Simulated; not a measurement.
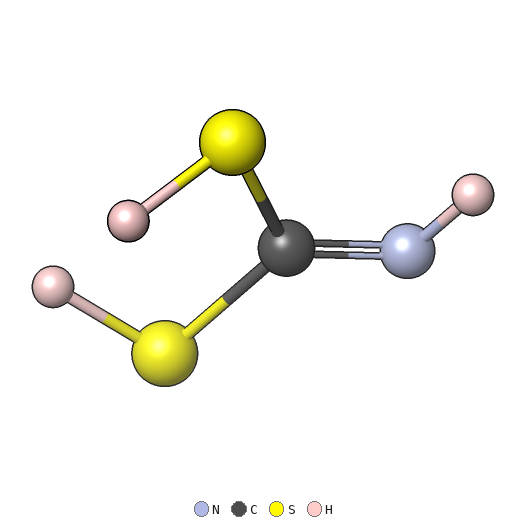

The structure as it stands in the input.

The calculation was set up as follows.

```yaml
crystal:
  periodic: [false, false, false]
  atoms:
    - {symbol: N, position_ang: [1.199582, -1.183460, 0.202553]}
    - {symbol: C, position_ang: [0.308657, -0.297076, 0.125025]}
    - {symbol: S, position_ang: [0.079725, 0.752876, 1.523561]}
    - {symbol: S, position_ang: [-0.730710, -0.068265, -1.299908]}
    - {symbol: H, position_ang: [1.329835, -1.683152, -0.673894]}
    - {symbol: H, position_ang: [-1.155707, 1.169614, 1.210348]}
    - {symbol: H, position_ang: [-0.970080, 1.241364, -1.133386]}
basis:
  gaussian: {orbitals: "6-31G*"}
hamiltonian: {xc: {name: PBE}, dispersion: d4}
md: {timestep: 0.5 fs, n_steps: 20, ensemble: nve, temperature: 700, initial_velocities: maxwell_boltzmann, seed: 502}
```

Command:

```sh
dft run in.yaml --threads 2 --pin off --events-out ev --progress --plain --max-ram 4352MiB
```

Output (its end):

```
mean field -24232.21695403 eV, -890.5175478739 hartree, gradient 8.9e-6 eV, S^2 0.000000; 1 other end points of the search recorded, 0 dependent functions left out
the calculation of the forces begins
reference -24232.21698196 eV, -890.5175489005 hartree; 24, 24 occupied and 50, 50 virtual orbitals, 899 factors
md step    20: t =    10.00 fs  T =   447.3 K  F+E_penalty+E_count = -24232.39773861 eV  E_kin = 0.289100 eV  conserved = -24232.10863820 eV  (51 SCF iters, 3 dispersion substeps)
Total energy: -24232.39776655 eV, -890.5241926115 hartree
Atom 0 at     1.272792    -1.197383     0.163904 Å, force    -1.930878     0.999960     0.500436 eV/Å
Atom 1 at     0.255070    -0.371316     0.154169 Å, force     2.045831     0.086572     0.141234 eV/Å
Atom 2 at     0.067219     0.772620     1.543015 Å, force    -0.603546    -0.029100    -0.345540 eV/Å
Atom 3 at    -0.736948    -0.064924    -1.304815 Å, force    -0.490896    -0.874068    -0.387005 eV/Å
Atom 4 at     1.266030    -1.618721    -0.769009 Å, force     0.375671    -0.419488    -0.279005 eV/Å
Atom 5 at    -1.069710     1.433397     1.070355 Å, force     0.660216    -0.550570     0.349751 eV/Å
Atom 6 at    -0.774906     1.257015    -1.171181 Å, force    -0.056398     0.786693     0.020129 eV/Å
Dipole moment:    -0.340248     0.353294    -0.287854 e Å
```

The calculation finished and met its thresholds.

Timing: the run behind this (7 atoms in its input) took 26 s of wall time on 2 threads of Arm Neoverse V1. The host was shared, so the time is rough. The program was a development build.
